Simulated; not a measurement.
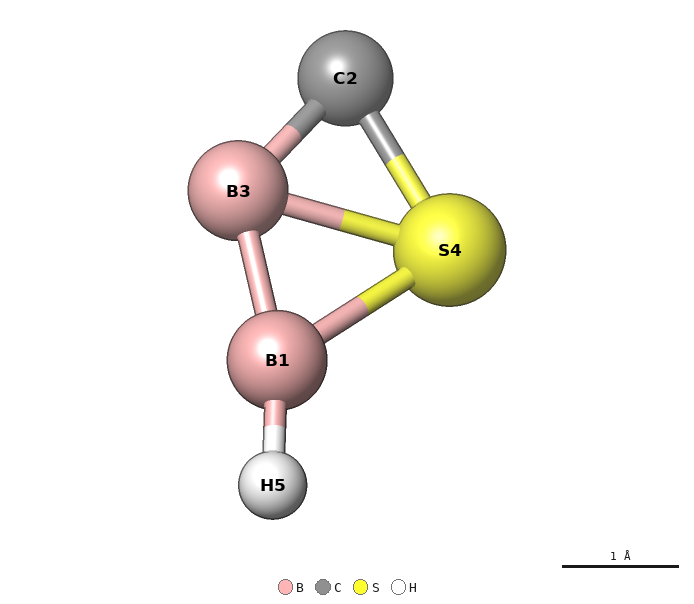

Orthographic view with a scale bar. State: charge +1, singlet. The computed structure is the end point of a PBE-D4/def2-SVP optimisation. No frequency run is at hand to confirm it as a minimum.

Reconstruct the coordinates (Å) as seen: x to the right, y up, z towards the viewer, origin at the mean of the atomic positions.

```xyz
5
CHB2S
B   -0.34  -0.76   0.45
C    0.25   1.69  -0.86
B   -0.68   0.71  -0.13
S    1.15   0.20  -0.43
H   -0.38  -1.84   0.97
```

Timing: the calculation behind this (5 atoms in its input) needed 10 s on 2 threads of Arm Neoverse V2. The host was shared, so the time is rough. The program was a development build.
